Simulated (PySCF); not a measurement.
# CH3O (hydroxymethyl radical): USCS-MP2/def2-TZVPP

What is the vertical ionisation energy of CH3O (hydroxymethyl radical) at USCS-MP2/def2-TZVPP? Input form: a Python script.

The calculation is run with PySCF 2.14.0.

4 further runs of the same task are left out: 4 set aside as unsound or not needed. Runs told in other sessions of the task aren't counted.

**1. The system as given**

CH3O has 5 atoms, charge 0, and is taken as a doublet. As SMILES, `[CH2]O`. Geometry: relaxed at PBE0-D4/def2-TZVP. This is one conformer, not always the lowest.

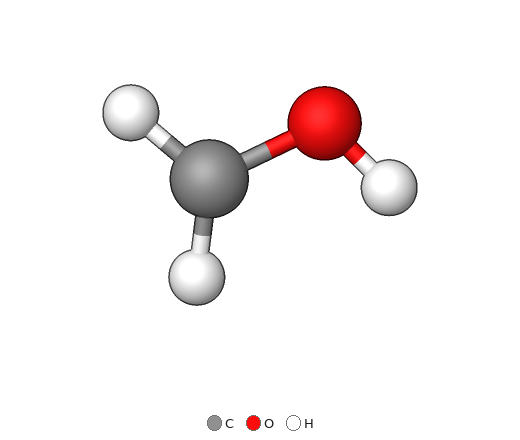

Viewed from a chosen angle; carbon grey, oxygen red, hydrogen white.

**2. A single-point energy at USCS-MP2/def2-TZVPP**

File run.py:

```python
# [CH2]O
from pyscf import gto, mp

mol = gto.Mole()
mol.atom = [
    ('C', (-0.327200, -0.313600, 0.020200)),
    ('O', (0.269400, 0.900700, 0.120200)),
    ('H', (-1.375200, -0.266500, -0.236200)),
    ('H', (0.274300, -1.179600, -0.230000)),
    ('H', (1.208500, 0.785300, 0.284400)),
]
mol.basis = 'def2-tzvpp'
mol.max_memory = 1860
mol.charge = 0
mol.verbose = 3
mol.spin = 1
mol.build()

mf = mol.UHF()
mf.conv_tol = 1e-10
mf.kernel()
if not mf.converged:
    mf = mf.newton().run(mf.mo_coeff, mf.mo_occ)

pt = mp.MP2(mf, frozen=2).run()
etot = mf.e_tot + 1.2 * pt.e_corr_os + pt.e_corr_ss / 3
print('E = %.10f Eh' % etot)
```

Started as:

```
OMP_NUM_THREADS=1 python run.py
```

The program printed:

```text
converged SCF energy = -114.468393303856  <S^2> = 0.76215393  2S+1 = 2.0121172
E(UMP2) = -114.85985230183  E_corr = -0.39145899797476
E(SCS-UMP2) = -114.856755137002  E_corr = -0.388361833146339
E = -114.8567551370 Eh
```

Run time: 4.8 s. Hardware: 1 thread of Intel Xeon Platinum 8259CL at 2.50GHz (Skylake/Cascade Lake), shared host; peak memory 0.26 GiB.

**3. The singlet cation, same level**

File job.py:

```python
from pyscf import gto, scf, mp

mol = gto.M(
    atom=[
    ('C', (-0.327200, -0.313600, 0.020200)),
    ('O', (0.269400, 0.900700, 0.120200)),
    ('H', (-1.375200, -0.266500, -0.236200)),
    ('H', (0.274300, -1.179600, -0.230000)),
    ('H', (1.208500, 0.785300, 0.284400)),
],
    basis='def2-tzvpp',
    charge=1,
    verbose=4,
    max_memory=1860,
)

mf = scf.RHF(mol)
mf.conv_tol = 1e-10
mf.kernel()
if not mf.converged:
    mf = mf.newton().run(mf.mo_coeff, mf.mo_occ)

pt = mp.MP2(mf, frozen=2).run()
energy = mf.e_tot + 1.2 * pt.e_corr_os + pt.e_corr_ss / 3
print(f'total energy: {energy:.8f} hartree')
```

Started as:

```
OMP_NUM_THREADS=1 python job.py
```

The program printed:

```text
PySCF version 2.14.0

[INPUT] num. atoms = 5
[INPUT] num. electrons = 16
[INPUT] charge = 1
[INPUT] spin (= nelec alpha-beta = 2S) = 0
[INPUT] symmetry False subgroup None
[INPUT] Mole.unit = angstrom
[INPUT] Symbol           X                Y                Z      unit          X                Y                Z       unit  Magmom
[INPUT]  1 C     -0.327200000000  -0.313600000000   0.020200000000 AA   -0.618318387958  -0.592618112664   0.038172467716 Bohr   0.0
[INPUT]  2 O      0.269400000000   0.900700000000   0.120200000000 AA    0.509092217958   1.702076320396   0.227145080173 Bohr   0.0
[INPUT]  3 H     -1.375200000000  -0.266500000000  -0.236200000000 AA   -2.598751366502  -0.503612012197  -0.446353310622 Bohr   0.0
[INPUT]  4 H      0.274300000000  -1.179600000000  -0.230000000000 AA    0.518351875968  -2.229120936537  -0.434637008650 Bohr   0.0
[INPUT]  5 H      1.208500000000   0.785300000000   0.284400000000 AA    2.283734021537   1.484001925621   0.537438109826 Bohr   0.0

nuclear repulsion = 35.4444485426865
number of shells = 40
number of NR pGTOs = 140
number of NR cGTOs = 104
basis = def2-tzvpp
ecp = {}

******** <class 'pyscf.scf.hf.RHF'> ********
method = RHF
initial guess = minao
damping factor = 0
level_shift factor = 0
DIIS = <class 'pyscf.scf.diis.CDIIS'>
diis_start_cycle = 1
diis_space = 8
diis_damp = 0
SCF conv_tol = 1e-10
SCF conv_tol_grad = None
SCF max_cycles = 50
direct_scf = True
direct_scf_tol = 1e-13
Set gradient conv threshold to 1e-05
Initial guess from minao.
init E= -114.50871470777
  HOMO = -0.414985185520894  LUMO = -0.0652486127245311  gap/eV = 9.51682
cycle= 1 E= -114.08213815657  delta_E= 0.427  |g|= 0.606  |ddm|= 1.39
  HOMO = -0.866850842587784  LUMO = -0.339314234748521  gap/eV = 14.35500
cycle= 2 E= -114.163280221388  delta_E= -0.0811  |g|= 0.341  |ddm|= 0.519
  HOMO = -0.876374435395679  LUMO = -0.253229620440717  gap/eV = 16.95663
cycle= 3 E= -114.184569357693  delta_E= -0.0213  |g|= 0.0856  |ddm|= 0.181
  HOMO = -0.851175546548094  LUMO = -0.232536749475823  gap/eV = 16.83402
cycle= 4 E= -114.185889181114  delta_E= -0.00132  |g|= 0.0175  |ddm|= 0.0477
  HOMO = -0.854680024603397  LUMO = -0.233315358870048  gap/eV = 16.90819
cycle= 5 E= -114.185998118158  delta_E= -0.000109  |g|= 0.00361  |ddm|= 0.0173
  HOMO = -0.854649514812752  LUMO = -0.233256810305466  gap/eV = 16.90896
cycle= 6 E= -114.186006653554  delta_E= -8.54e-06  |g|= 0.00152  |ddm|= 0.00411
  HOMO = -0.854798949476851  LUMO = -0.233376145617456  gap/eV = 16.90978
cycle= 7 E= -114.186008726641  delta_E= -2.07e-06  |g|= 0.00061  |ddm|= 0.00204
  HOMO = -0.854777618124088  LUMO = -0.233344721447747  gap/eV = 16.91005
cycle= 8 E= -114.186009101065  delta_E= -3.74e-07  |g|= 0.000126  |ddm|= 0.00112
  HOMO = -0.854778058225272  LUMO = -0.233357522973307  gap/eV = 16.90971
cycle= 9 E= -114.186009115609  delta_E= -1.45e-08  |g|= 2.65e-05  |ddm|= 0.000239
  HOMO = -0.854779204560104  LUMO = -0.233356191334014  gap/eV = 16.90978
cycle= 10 E= -114.186009116281  delta_E= -6.72e-10  |g|= 7.58e-06  |ddm|= 4.54e-05
  HOMO = -0.854780103450137  LUMO = -0.233356612942387  gap/eV = 16.90979
cycle= 11 E= -114.186009116351  delta_E= -7.03e-11  |g|= 2.42e-06  |ddm|= 1.48e-05
  HOMO = -0.854780112017279  LUMO = -0.233356366175926  gap/eV = 16.90980
Extra cycle  E= -114.186009116357  delta_E= -5.4e-12  |g|= 1.42e-06  |ddm|= 2.49e-06
converged SCF energy = -114.186009116357

******** <class 'pyscf.mp.mp2.RMP2'> ********
nocc = 6, nmo = 102
frozen orbitals 2
E(RMP2) = -114.57166708359  E_corr = -0.38565796723297
E(SCS-RMP2) = -114.571859984282  E_corr = -0.38585086792495
E_corr(same-spin) = -0.0887754147168628
E_corr(oppo-spin) = -0.296882552516107
total energy: -114.57185998 hartree
```

Wall time 4.5 s (1 thread of Intel Xeon Platinum 8259CL at 2.50GHz (Skylake/Cascade Lake), shared host); peak memory 0.25 GiB.

**4. Summary of results**

Level: USCS-MP2/def2-TZVPP, 2 core orbitals frozen.

```
                                                                quantity          value
                                              doublet CH3O: total energy  -114.85676 Eh
                      doublet CH3O: dipole moment (Hartree–Fock density)         1.60 D
doublet CH3O: HOMO energy (Hartree–Fock orbitals) (highest over α and β)       -9.13 eV
 doublet CH3O: LUMO energy (Hartree–Fock orbitals) (lowest over α and β)        3.71 eV
               doublet CH3O: correlation energy (2 core orbitals frozen)     -388.4 mEh
                         doublet CH3O: ⟨S²⟩ of the reference determinant          0.762
                                            singlet cation: total energy  -114.57186 Eh
                     singlet cation: HOMO energy (Hartree–Fock orbitals)      -23.26 eV
                     singlet cation: LUMO energy (Hartree–Fock orbitals)       -6.35 eV
                   singlet cation: HOMO–LUMO gap (Hartree–Fock orbitals)       16.91 eV
             singlet cation: correlation energy (2 core orbitals frozen)     -385.9 mEh
                      vertical ionisation energy (to the singlet cation)       7.752 eV
```

**Reading.** Removing an electron at fixed nuclei costs 7.75 eV (179 kcal/mol).
